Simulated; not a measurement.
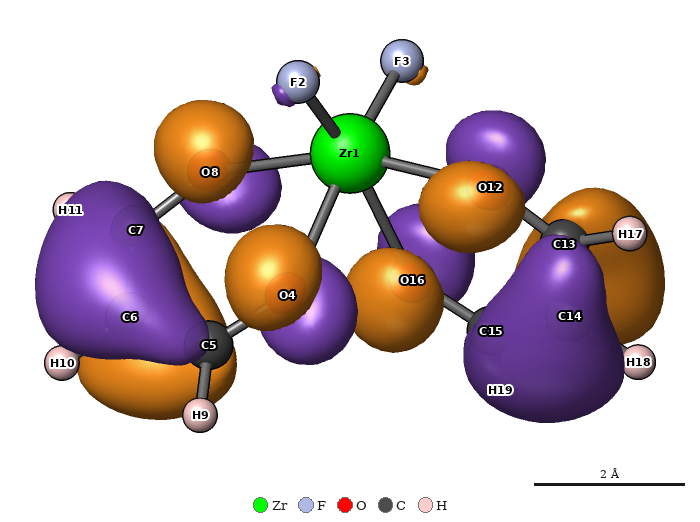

C$_{6}$H$_{6}$F$_{2}$O$_{4}$Zr (cis-ZrF2(malonaldehydate)2) (charge +1, doublet). The LUMO (β) at ±0.08 Å⁻³ᐟ² (orange and purple are the two phases), seen across its widest extent.

Geometry: PBE-D4/def2-SVP; core potentials replace the inner electrons of Zr.

Level of theory: UKS PBE0-D4/def2-TZVP.

```xyz
19

Zr    1.0345    0.0128    1.0400
F     0.7252   -0.1426    2.9064
F     2.9004    0.1874    0.7387
O    -1.1802    0.1244    0.6968
C    -2.0201    1.0608    0.5649
C    -1.6855    2.4482    0.6188
C    -0.3451    2.9018    0.7948
O     0.6576    2.1316    0.8935
H    -3.0840    0.7783    0.3970
H    -2.4892    3.1947    0.5367
H    -0.1514    3.9946    0.8752
O     0.9161   -2.1121    0.6886
C     0.8323   -2.8958   -0.3050
C     0.6580   -2.4609   -1.6518
C     0.5889   -1.0785   -2.0039
O     0.7046   -0.1303   -1.1749
H     0.9251   -3.9851   -0.0974
H     0.5895   -3.2182   -2.4467
H     0.4233   -0.8111   -3.0720
```

What is the character of this orbital?

By Hirshfeld shares it lies mainly on C6 (about 20 %), C14 (about 20 %), O16 (about 10 %), O4 (about 10 %), O8 (about 10 %) and O12 (about 10 %). Its energy is −10.31 eV.

Run time: the PBE0-D4/def2-TZVP single point behind this (19 atoms in its input) took 7 s of wall time on one NVIDIA H100 GPU, with 2 threads of AMD EPYC 7R13. Command: `dft run in.yaml --threads 2 --pin off --events-out ev --progress --plain --max-ram 32768MiB --backend cuda --devices 0, --max-vram 18GiB`. The host and GPU were shared with other jobs. The program was a development build.
